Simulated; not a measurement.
# V2NO2 MXene monolayer in a perpendicular field, part 2 of 3

Wanted: the out-of-plane response of the V2NO2 MXene monolayer. A positive field points along +c.

Plane-wave DFT, PBE-D3(BJ), built-in PAW (set soft_1); PAW set soft_1.

So far. Step 2 (Relaxing the slab): The lattice constant a goes from 2.941 to 2.885 Å.

## (3) Single point, field 0

A sawtooth potential applies the field, turning back in the middle of the vacuum. With the dipole correction the typed value is the field outside the slab. The induced dipole is small, so the SCF threshold is tight.

The cell differs from the one that the last finished run ended in (c 40.172 → 22.320 Å).

The input, input.yaml:

```yaml
crystal:
  lattice:
    - [2.8849505996, 0.0, 0.0]
    - [-1.4424752998, 2.4984405079, 0.0]
    - [0.0, 0.0, 22.3202000204]
  atoms:
    - { symbol: O, position: [0.3333333333, 0.6666666667, 0.403222193] }
    - { symbol: V, position: [0.6666666667, 0.3333333333, 0.448011783], spin: 0.12 }
    - { symbol: "N", position: [0.0, 0.0, 0.5] }
    - { symbol: V, position: [0.3333333333, 0.6666666667, 0.551988217], spin: 0.12 }
    - { symbol: O, position: [0.6666666667, 0.3333333333, 0.596777807] }
magnetization:
  spin_polarized: true
kpoints:
  mp_grid: { grid: [18, 18, 1] }
  band_path:
    path: [[0, 0, 0], [0.5, 0, 0], [0.33333333, 0.33333333, 0], [0, 0, 0]]
    npoints: 16
hamiltonian:
  xc: pbe
  dispersion: d3bj
  pseudopotentials: { kind: paw, paw: { folder: soft_1 } }
scf:
  occupations: { method: fermi_dirac, width: 0.02585 }
  convergence: { dr2_threshold: 1.0e-10 }
efield:
  axis: 3
  dipole_correction: true
  ramp_position: 0.97
  ramp_width: 0.06
  amplitude: 0
output:
  dos: { projected: true, e_range: [-6, 5] }
  write_potential: true
  write_density: true
  volumetric_format: npy
  elf: true
```

The run is started by

```
dft run input.yaml --threads 2 --pin off --max-ram 3072MiB --backend cpu --events-out ev --progress --plain --runs-dir out
```

Numbers of over 12 decimals in the logs are rounded to 6 here.

The log of the run:

```text
[...]
Crystal: 5 atoms, lattice volume = 160.881 Å³
Basis set: ecut = 420 eV, 3111 PW (Γ)
Bands: 27, of which v1, the nominal top of the filled ones, is band 22 counted from 1 (21 counted from 0)
Symmetry: 6 space group operations
k-points: 37 of 324 (time reversal used)
[...]
Starting moments: Σ|m| = 0.24 μB on 2 of 5 sites
[...]
SCF iter   1: F=—  HF=-7356.416131 eV  |F-HF|=—  |Δ(HF+E_count)|=         —  Δρ=6.27e-2 (↑6.27e-2 ↓5.95e-2)  dr2=2.57e1  dr2_m=1.40e-2  M=0.025 μB ∫|m|=0.040 μB  β_m=0.34  ethr=3.10e-3  p=0.000 e·Å  D=9.91e-14 V/Å  ΔV_dip=-0.00 eV  dr2_dipole=8.83e-9  V_vac-E_F(+/−)=7.67/7.67 eV  ⟨swp⟩=10.2  Hψ=11242  notcnv=0
[...]
efield: sawtooth ramp at fractional position 0.9700 (set: `efield.ramp_position`, or a place that a band, a saddle search or an elastic batch's reference lends), width 0.0600; the density the first Hamiltonian is built on has a dipole p = 0.000 e·Å; the dipole correction subtracts the counter field D = 9.91e-14 V/Å, which shifts the + side's vacuum level by -0.00 eV against the − side's; the planar-averaged density in the ramp window peaks in size at 1.2e-5 e/Å³
[...]
SCF iter   2: F=—  HF=-7350.861463 eV  |F-HF|=—  |Δ(HF+E_count)|=    5.55e0  Δρ=3.38e-2 (↑3.38e-2 ↓3.15e-2)  dr2=7.92e0  dr2_m=6.10e-3  M=0.026 μB ∫|m|=0.039 μB  β_m=0.47  ethr=3.10e-3  p=-0.000 e·Å  D=-2.26e-5 V/Å  ΔV_dip=0.00 eV  dr2_dipole=1.00e-7  V_vac-E_F(+/−)=6.99/6.99 eV  ⟨swp⟩=4.1  Hψ=5827  notcnv=0  defer=39
density mixer auto → msr1: a metal under ldos (density of states about μ 1.71 of a free-electron gas's, 14 screened modes)
SCF iter   3: F=—  HF=-7348.353455 eV  |F-HF|=—  |Δ(HF+E_count)|=    2.51e0  Δρ=7.06e-3 (↑6.97e-3 ↓7.06e-3)  dr2=1.73e-1  dr2_m=5.92e-5  M=0.063 μB ∫|m|=0.067 μB  β_m=0.62  ethr=3.10e-3  p=-0.000 e·Å  D=-8.79e-6 V/Å  ΔV_dip=0.00 eV  dr2_dipole=9.64e-8  V_vac-E_F(+/−)=6.40/6.40 eV  ⟨swp⟩=4.0  Hψ=5919  notcnv=0  defer=17
[...]
SCF iter  32: F=-7348.483213 eV  HF=-7348.492207 eV  |F-HF|=8.99e-3  |Δ(HF+E_count)|=   5.83e-4  Δρ=2.60e-3 (↑2.40e-3 ↓2.60e-3)  dr2=7.61e-3  dr2_m=8.56e-3  M=0.052 μB ∫|m|=1.472 μB  ethr=1.15e-12  p=-0.002 e·Å  D=-2.27e-3 V/Å  ΔV_dip=0.05 eV  dr2_dipole=1.08e-3  V_vac-E_F(+/−)=6.32/6.27 eV  ⟨swp⟩=4.3  Hψ=18608  notcnv=0
[...]
iteration 32: the SCF's residuals had fallen too slowly under its mixing. It goes on by minimising its free energy, and can end on another state than longer mixing would; under `scf.algorithm: density_mixing` no SCF does so, but by `scf.convergence.dm_fallback`
SCF iter  33: F=—  HF=-7348.491187 eV  |F-HF|=—  |Δ(HF+E_count)|=   1.02e-3  Δρ=4.26e-4 (↑3.86e-4 ↓4.26e-4)  dr2=6.91e-4  dr2_m=1.14e-4  M=0.036 μB ∫|m|=1.482 μB  ethr=1.15e-12  p=-0.000 e·Å  D=-3.23e-4 V/Å  ΔV_dip=0.01 eV  dr2_dipole=5.39e-5  V_vac-E_F(+/−)=6.31/6.30 eV  ⟨swp⟩=4.6  Hψ=26752  notcnv=0
[...]
SCF iter  41: F=-7348.491235 eV  HF=-7348.491235 eV  |F-HF|=1.55e-11  |Δ(HF+E_count)|=  6.37e-12  Δρ=4.14e-8 (↑2.60e-8 ↓4.14e-8)  dr2=2.85e-12  dr2_m=1.27e-12  M=-0.000 μB ∫|m|=1.508 μB  ethr=1.00e-12  p=0.000 e·Å  D=6.68e-8 V/Å  ΔV_dip=-0.00 eV  dr2_dipole=1.74e-13  V_vac-E_F(+/−)=6.30/6.30 eV  ⟨swp⟩=1.2  Hψ=4361  notcnv=0
SCF 1 converged in 41 iterations: F = -7348.491235 eV  dr2 = 2.85e-12
[...]
at 18 of the mixer's solves, the last at iteration 31, it left a direction of its history that read negative out of its fit and stepped the other way along it
WARN: the starting moments were not kept: 1 of 2 ended reversed and 1 kept their direction, counting a site from 0.1 of the cell's largest site moment. The largest reversed, site 1 (counted from 0, in the order of the report's site_moments_mub), started with +0.12 μB and closes at -5.5e-1 μB in its sphere. The net magnetisation is 1.2e-7 μB in size, at most 0.1 of the 0.24 μB that the starting moments add up to as ve [...]
[...]
NSCF: frozen V_eff on 49 k-points
efield: sawtooth ramp at fractional position 0.9700 (kept from the solve that this one continues, or follows in the run), width 0.0600; the density the first Hamiltonian is built on has a dipole p = 0.000 e·Å; the dipole correction subtracts the counter field D = 6.68e-8 V/Å, which shifts the + side's vacuum level by -0.00 eV against the − side's; the planar-averaged density in the ramp window peaks in size at 1.1e-5 e/Å³
SCF converged after 41 iterations
Magnetization: -0.0000 μB (21.5000 up, 21.5000 down)
Absolute magnetization: 1.5080 μB (∫|ρ↑−ρ↓|, with the PAW one-centre terms)
[...]
Per-site moments (μB) at R_I (Å): [(-0.00872508, 0.801327), (-0.551748, 0.801327), (-2.8725341492358455e-8, 0.837366), (0.551748, 0.801327), (0.00872512, 0.801327)]
Free energy (F): -7348.491235 eV
[...]
Internal energy: -7348.483303 eV  (E = F + TS)
E sigma→0 (E₀):  -7348.487269 eV
Entropy (-TS):   -0.007932 eV (-1.586 meV/atom)
Fermi energy:    -0.427069 eV
Dipole field:    D = -0.000001 V/Å  (p = -0.000000 e·Å, saw-weighted, corrected)
Work function:   Φ+ = 6.3012 eV   Φ− = 6.3012 eV
Levels:          The Fermi level and band energies are counted from a zero that moves with the ramp; work functions are not
[...]
--- Band table (eV; the first three rows and the last of 74) ---
  k-point 0 ↑: bands = [... 18 lower, -2.8379, -2.8379, -1.5614, -1.5614, -0.4890, -0.1422, -0.1422, 1.0797, ... 1 higher]
  k-point 1 ↑: bands = [... 18 lower, -3.0758, -3.0228, -1.4453, -1.3853, -0.5258, -0.1221, -0.0541, 1.0656, ... 1 higher]
  k-point 2 ↑: bands = [... 18 lower, -3.3854, -2.9166, -1.3664, -1.0685, -0.4610, -0.0317, 0.0943, 1.0333, ... 1 higher]
  k-point 36 ↓: bands = [... 18 lower, -4.4576, -4.3769, -0.6752, -0.5900, -0.0434, 0.4447, 0.9052, 1.0481, ... 1 higher]
```

The job ended after 3.6 min (2 threads of Arm Neoverse V1, shared host; peak memory 0.87 GiB).

Numbers from this step:

* energy at zero smearing: -7348.4873 eV
* site moments: -0.008725, -0.5517, -2.87e-8, 0.5517, 0.008725 μB
* work function, upper face: 6.301 eV
* dipole along the normal: -4.96e-7 e·Å

Running mean over a fixed 2.5 Å (it still follows the layers) of the planar mean; the ramp of the sawtooth is left out. The electron's electrostatic potential energy less the Fermi level by z:

| z (Å) | electron's electrostatic potential energy less the Fermi level (eV) |
| --- | --- |
| 4 | 6.30 |
| 6 | 6.30 |
| 8 | 2.08 |
| 10 | -11.9 |
| 12 | -12.4 |
| 14 | -0.371 |
| 16 | 6.28 |
| 18 | 6.30 |

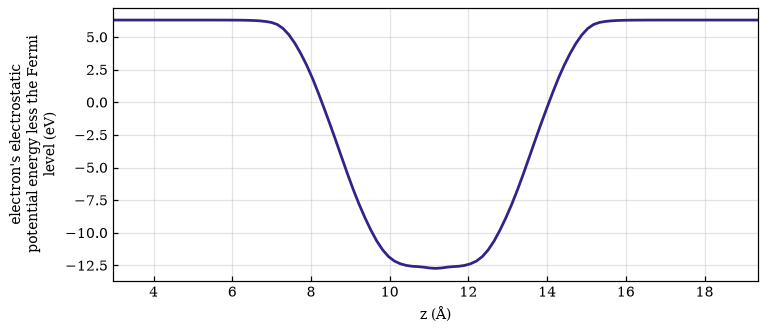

Electron's electrostatic potential energy less the Fermi level, plotted against z.

The density of states has structure finer than the step of the table below, so its rows give means over 0.5 eV, whole bins alone (the curve runs from -6 to 1.77 eV). Peaks (eV: height): total -5.89: 16.8, -4.62: 11.1, -3.35: 16.7, 0.40: 12.5, 0.81: 20.3, 1.22: 17.0, 1.44: 52.6; up = down -5.89: 8.41, -4.62: 5.57, -3.35: 8.34, 0.40: 6.26, 0.81: 10.2, 1.22: 8.51, 1.44: 26.3.

Density of states against energy, zero at the Fermi level; means over each step; values in states/eV a cell:

| energy (eV) | total | up = down |
| --- | --- | --- |
| -5.5 | 2.95 | 1.47 |
| -5.0 | 2.36 | 1.18 |
| -4.5 | 6.10 | 3.05 |
| -4.0 | 4.42 | 2.21 |
| -3.5 | 3.29 | 1.65 |
| -3.0 | 1.02 | 0.508 |
| -2.5 | 0.810 | 0.405 |
| -2.0 | 0 | 0 |
| -1.5 | 0.246 | 0.123 |
| -1.0 | 2.88 | 1.44 |
| -0.5 | 1.53 | 0.766 |
| 0.0 | 3.38 | 1.69 |
| 0.5 | 6.20 | 3.10 |
| 1.0 | 5.37 | 2.68 |
| 1.5 | 5.60 | 2.80 |

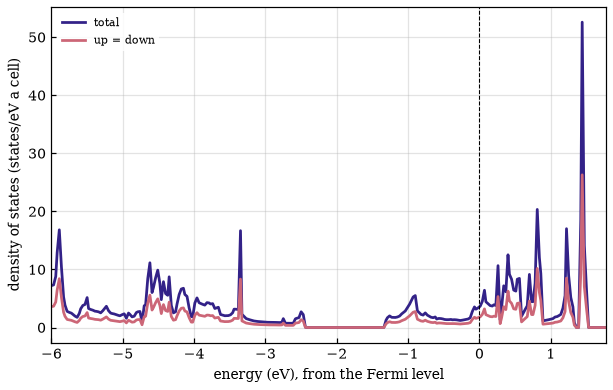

Density of states, plotted against energy.

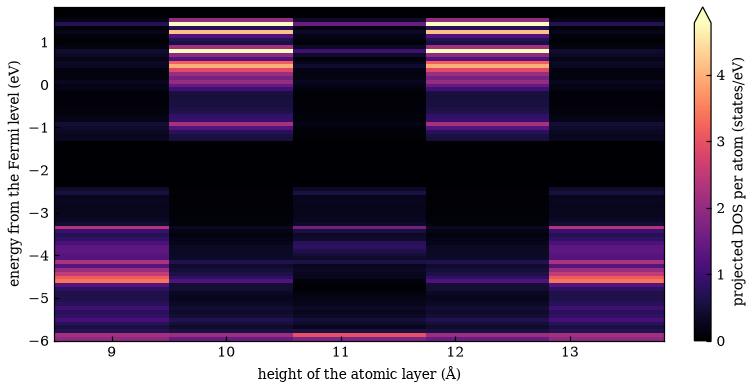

Projected DOS per atom over height of the atomic layer and energy from the Fermi level. Layers: O V N V O from below.

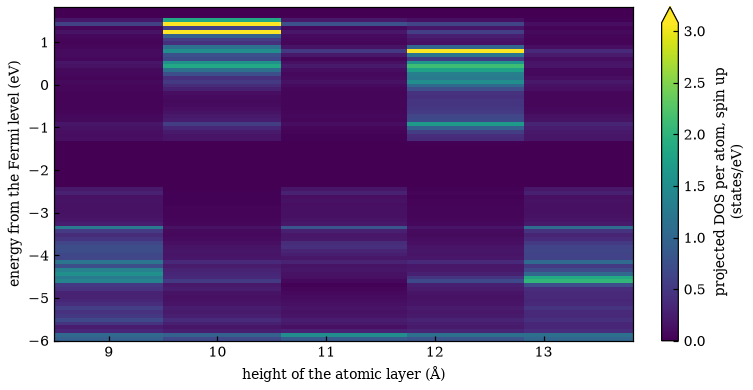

Projected DOS per atom, spin up over height of the atomic layer and energy from the Fermi level. Layers: O V N V O from below.

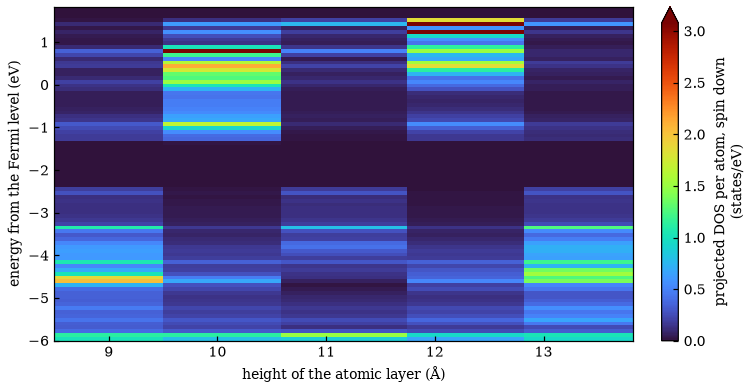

Projected DOS per atom, spin down over height of the atomic layer and energy from the Fermi level. Layers: O V N V O from below.

Deep bands are left out, so band numbers here count from the lowest band kept and differ from the log's. Electronic bands along the path, in eV, zero at the Fermi level; # counts the bands kept:

| point | up #10 | up #11 | up #12 | up #13 | down #10 | down #11 | down #12 | down #13 |
| --- | --- | --- | --- | --- | --- | --- | --- | --- |
| Γ | -1.13 | -1.13 | -0.06 | 0.28 | -1.13 | -1.13 | -0.06 | 0.28 |
| M | -1.34 | 0.25 | 0.33 | 0.82 | -1.34 | 0.25 | 0.33 | 0.82 |
| K | -0.25 | -0.16 | 0.38 | 0.87 | -0.25 | -0.16 | 0.38 | 0.87 |
| Γ | -1.13 | -1.13 | -0.06 | 0.28 | -1.13 | -1.13 | -0.06 | 0.28 |

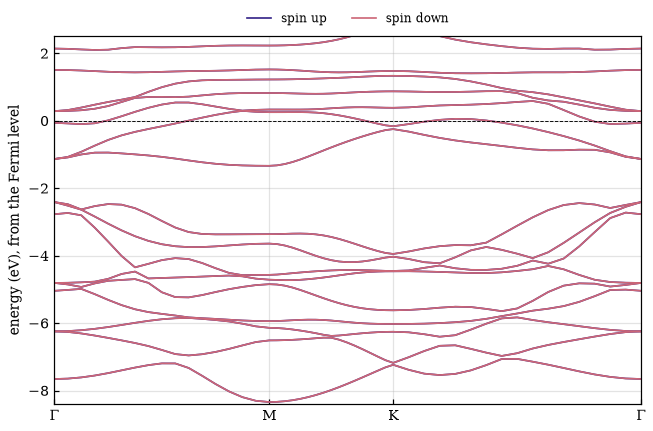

Electronic bands along the path; the two colours are the two spins.

Site moment by atom:

| atom | site moment (μB) |
| --- | --- |
| O1 | -0.009 |
| V2 | -0.552 |
| N3 | 0.000 |
| V4 | 0.552 |
| O5 | 0.009 |

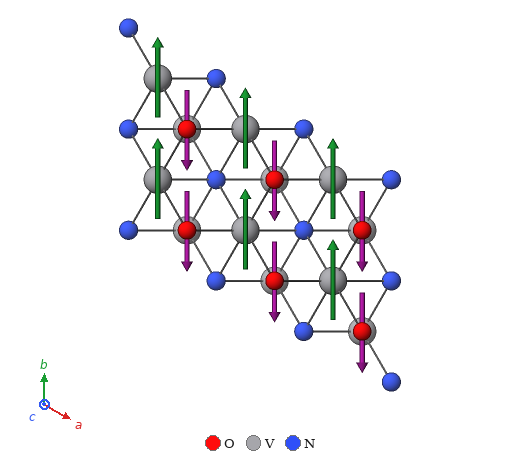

Site moment as arrows, the longest 0.552 μB. Up and down stand for the sign. Arrows give size and sign along the axis of quantisation, drawn up and down the page. The two directions have two colours. 3×2×1 cells are drawn. Some periodic images of atoms are drawn too.

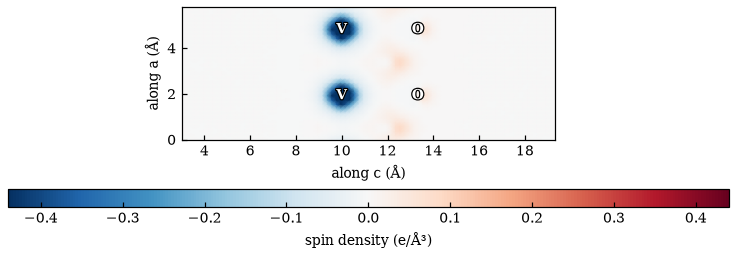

Spin density in the ca plane at fractional y = 0.333, with atoms of V and O within 0.2 Å of it. The far vacuum is left out of the map.

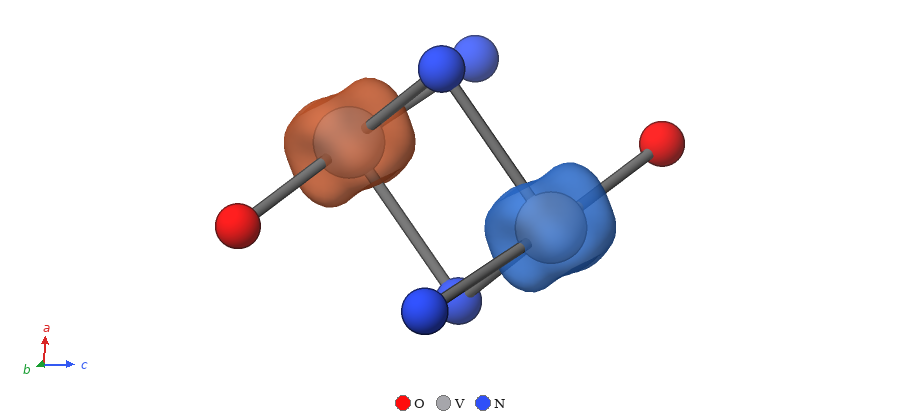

Surfaces of spin density = ±0.2 e/Å³, which hold about 50 % of the integral of its size. The two colours are the two signs.

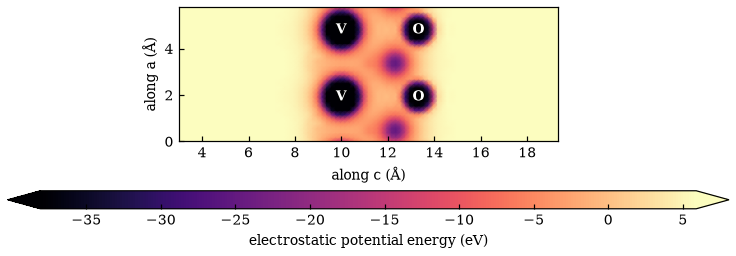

Electrostatic potential energy in the ca plane at fractional y = 0.333, with atoms of V and O within 0.2 Å of it. With pseudopotentials it is smooth inside the atoms' cores, unlike the true potential. The far vacuum is left out of the map.

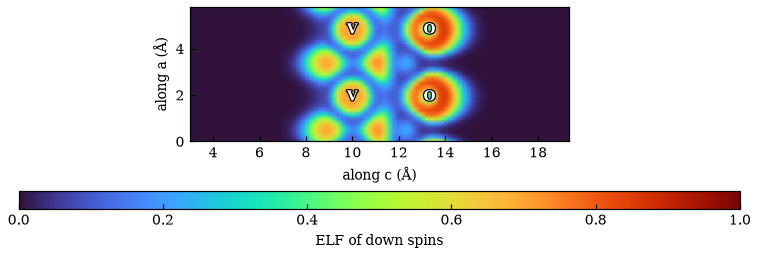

ELF of down spins in the ca plane at fractional y = 0.333, with atoms of V and O within 0.2 Å of it. It is the smooth field of the valence electrons, not physical close to the nuclei. The far vacuum is left out of the map.

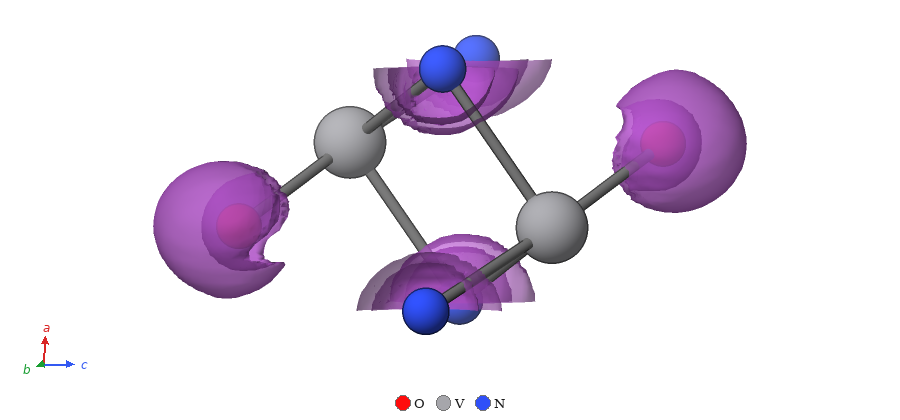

Surface of ELF of down spins = 0.79.

The work function of the upper face is 6.30 eV.

## (4) Single point, field 0.1 V/Å

Edit input.yaml of step 3 so:

```diff
@@ -28,7 +28,6 @@
   dipole_correction: true
-  ramp_position: 0.97
-  ramp_width: 0.06
-  amplitude: 0
+  ramp_position: 0.9265
+  ramp_width: 0.147
+  amplitude: 0.1
 output:
-  dos: { projected: true, e_range: [-6, 5] }
   write_potential: true
@@ -36,2 +35 @@
   volumetric_format: npy
-  elf: true
```

The log of the run:

```text
[...]
Crystal: 5 atoms, lattice volume = 160.881 Å³
Basis set: ecut = 420 eV, 3111 PW (Γ)
Bands: 27, of which v1, the nominal top of the filled ones, is band 22 counted from 1 (21 counted from 0)
Symmetry: 6 space group operations
k-points: 37 of 324 (time reversal used)
[...]
Starting moments: Σ|m| = 0.24 μB on 2 of 5 sites
[...]
k-point 1 ↑: bands = [... 18 lower, -3.0760, -3.0231, -1.4468, -1.3869, -0.5287, -0.1238, -0.0561, 1.0647, ... 1 higher]
  k-point 2 ↑: bands = [... 18 lower, -3.3858, -2.9167, -1.3682, -1.0700, -0.4634, -0.0335, 0.0920, 1.0324, ... 1 higher]
  k-point 36 ↓: bands = [... 18 lower, -4.4507, -4.3854, -0.6735, -0.5885, -0.0413, 0.4468, 0.9064, 1.0484, ... 1 higher]
[key lines of the parts left out:]
SCF converged after 33 iterations
Magnetization: 0.0070 μB (21.5035 up, 21.4965 down)
Free energy (F): -7348.492312 eV
Fermi energy:    -0.427262 eV
Dipole field:    D = 0.024223 V/Å  (p = 0.021536 e·Å, saw-weighted, corrected)
```

Wall time 84 s (2 threads); peak memory 0.61 GiB.

The dipole is 0.0215 e·Å.

(Part 2 of 3 ends here.)

[Logs are printed without paths, hosts, clocks, repeated set-up lines and the standing remarks that a program may print on its own settings, such as how far it seeks lower states.]

[Hosts, paths, dates, database ids (printed as entryN), source tags and the programs' standing remarks are cut or masked in the printed files.]

[Maps of the electrostatic potential energy from the program leave out the sawtooth potential of an applied field or a dipole correction, so their vacuum need not be flat; planar profiles and work functions include it.]
